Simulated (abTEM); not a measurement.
# Atom columns of RbCaH₃ along [001]: a STEM simulation

RbCaH₃, cubic, space group Pm3̄m (No. 221), with a = 4.536 Å. Multislice simulation (abTEM) with 200 keV electrons focused to a probe of 21 mrad half-angle, through 18 Å of crystal along [001], with the atoms at rest. The potential is that of free atoms plus the change by bonding from a density by PBE in GPAW (a 550 eV cutoff and 5 × 5 × 5 k-points). The annular bright-field detector collects from 10 to 21 mrad.

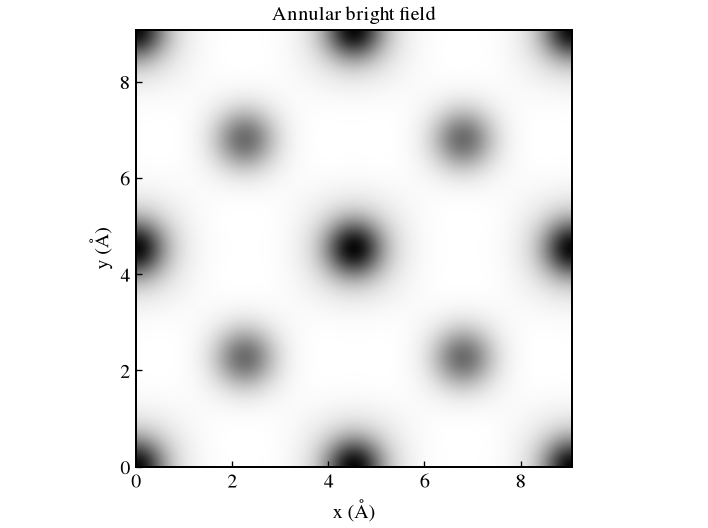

In the annular bright field atoms are dark: the Rb column lies about 19 % under the open gap and Ca/H about 11 %. H hardly shows in this way. In the length of one repeat the Ca/H column holds two atoms and the Rb column one.

Whether RbCaH₃ takes this structure at room conditions isn't tested here.

Run time: 12 s on 1 thread of Arm Neoverse V1, shared host (abTEM, STEM image, RbCaH3).
